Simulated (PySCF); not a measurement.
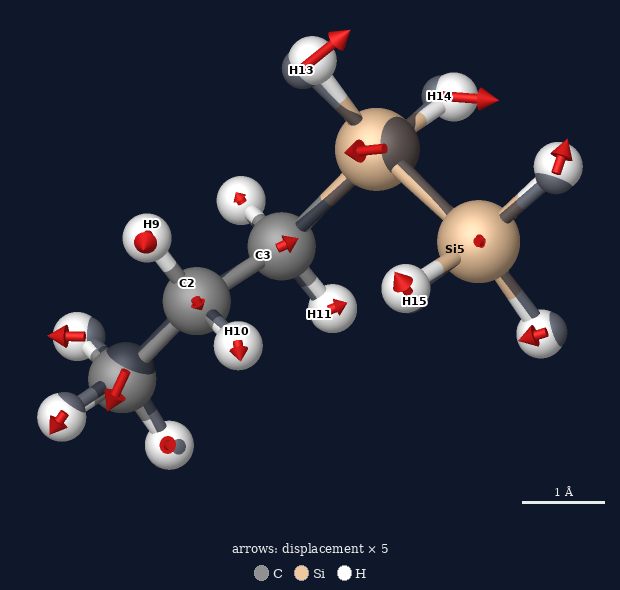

This is a relaxation of C$_{3}$H$_{12}$Si$_{2}$. The starting structure is drawn faded, the final one solid; red arrows show the displacements, magnified 5 times. The two geometries are superimposed by the best rigid fit.

Style: ball-and-stick. Shown from a free direction.

The start comes from GFN2-xTB. Its atoms were then displaced at random by about 0.03 Å.

Theory: PBE0-D3(BJ)/def2-SVP geometry optimisation, gas phase in PySCF. 

> Describe the change and its energy.

An H atom moves most after the best rigid fit: 0.16 Å. Largest moves by element: H 0.16 Å, Si 0.13 Å, C 0.12 Å. Near-neighbour distances that change, for instance: C–Si 2.043 → 1.891 Å, C–C 1.427 → 1.521 Å, Si–Si 2.255 → 2.348 Å, C–H 1.165 → 1.102 Å. Among the angles between lasting bonds that change: C–Si–H 97.5° → 110.3°, Si–Si–H 120.5° → 108.6°, C–Si–H 102.7° → 110.3°. Over 6 geometry steps the energy falls by 20.9 kcal/mol. Cost: 41 s on 1 thread of Arm Neoverse V2, with other jobs on the host.
